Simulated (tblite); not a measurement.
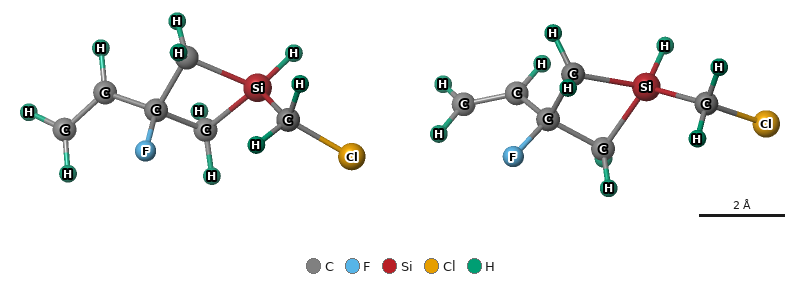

Two geometries of C₆H₁₀ClFSi, drawn at one scale. One is the start of a relaxation, the other its converged end. Style: ball-and-stick. Shown at a tilt.

The calculation used GFN2-xTB geometry optimisation, gas phase in tblite 0.8.0. 

> Which one is relaxed?

The right one is the relaxed one. After 208 geometry steps the energy has fallen by 16.4 kcal/mol. The largest move after the best rigid fit is that of an H atom, 1.24 Å. By element the largest moves are H 1.24 Å, Cl 1.18 Å, F 0.82 Å, C 0.70 Å, Si 0.30 Å. Some distances before and after: C–Si 1.853 → 1.907 Å, C–H 1.115 → 1.086 Å, C–C 1.344 → 1.319 Å, C–C 1.471 → 1.493 Å. Bond angles that change, for instance: Si–C–H 110.4° → 119.9°, H–C–H 117.1° → 107.9°, C–Si–C 108.8° → 117.5°. Among other motions, torsion angles change about C–C by about 40°, C–C by about 40°, C–Si by about 40°. Cost: 3.5 s on 1 thread of Arm Neoverse N1 (shared host).
